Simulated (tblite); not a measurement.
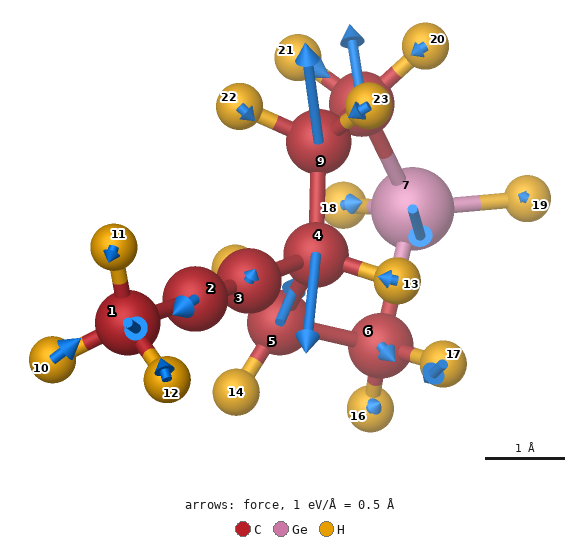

Starting geometry of C$_{8}$H$_{14}$Ge with the computed forces as blue arrows. A ball-and-stick model, seen from a free direction.

Computed with GFN2-xTB geometry optimisation, gas phase in tblite 0.8.0. 

> Is this structure relaxed? If not, where do the atoms go?

It isn't relaxed: the largest force vector, on a C atom, is 3.02 eV/Å. The final displacements have little in common with the starting forces (cosine between the two patterns 0.11). After 123 geometry steps the energy has fallen by 21.9 kcal/mol. An H atom moves most after the best rigid fit: 1.14 Å. Largest moves by element: H 1.14 Å, C 0.39 Å, Ge 0.31 Å. Near-neighbour distances that change, for instance: C–C 1.461 → 1.537 Å, C–Ge 1.914 → 1.975 Å, Ge–H 1.565 → 1.507 Å, C–C 1.493 → 1.448 Å. Among the angles between lasting bonds that change: C–C–C 103.9° → 112.9°, C–C–Ge 102.0° → 109.4°, Ge–C–C 116.7° → 109.4°.

Timing: the GFN2-xTB geometry optimisation behind this (23 atoms in its input) took 1 s of wall time on one thread of Arm Neoverse V2, with a peak memory of 0.18 GiB. The host was shared with other jobs, which can slow a run.
